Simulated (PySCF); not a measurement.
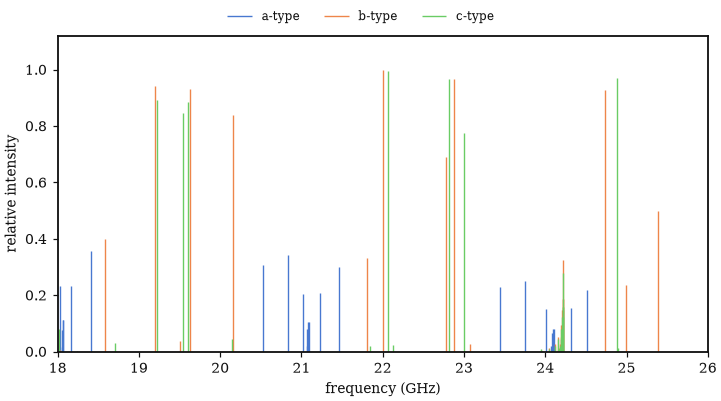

C₂H₆BFO₃, SMILES C[C@@H](F)OB(O)O. Simulated rotational absorption lines between 18 and 26 GHz at 1.5 K: rigid rotor with the equilibrium constants and dipole of one optimised conformer (PBE0-D3(BJ)/def2-SVP, PySCF 2.14.0), commonest isotopes; no centrifugal distortion, hyperfine structure, internal rotation or nuclear-spin weights; lines within 1 MHz of each other are summed. Lines of different type are drawn apart.

Question: What are the rotational constants, and what kind of rotor is it?

Answer: Rotational constants A, B, C = 4.965, 1.571, 1.436 GHz; Ray's κ = −0.92, a near-prolate asymmetric top.

Question: Assign the strongest lines, as J(Ka,Kc).

Answer:
| GHz | upper | lower | type | relative intensity |
| --- | --- | --- | --- | --- |
| 22.00 | 4(2,3) | 3(1,2) | b | 1.00 |
| 22.06 | 4(2,2) | 3(1,2) | c | 0.99 |
| 24.88 | 5(2,3) | 4(1,3) | c | 0.97 |
| 22.88 | 4(2,2) | 3(1,3) | b | 0.97 |
| 22.82 | 4(2,3) | 3(1,3) | c | 0.97 |
| 19.20 | 3(2,2) | 2(1,1) | b | 0.94 |

Known limits of this run: coarse grid, loose stop and no frequency check, small forces are noise and the end may be a saddle.

The PBE0-D3(BJ)/def2-SVP geometry optimisation behind this (13 atoms in its input) took 1.9 min of wall time on one thread (processor not recorded).
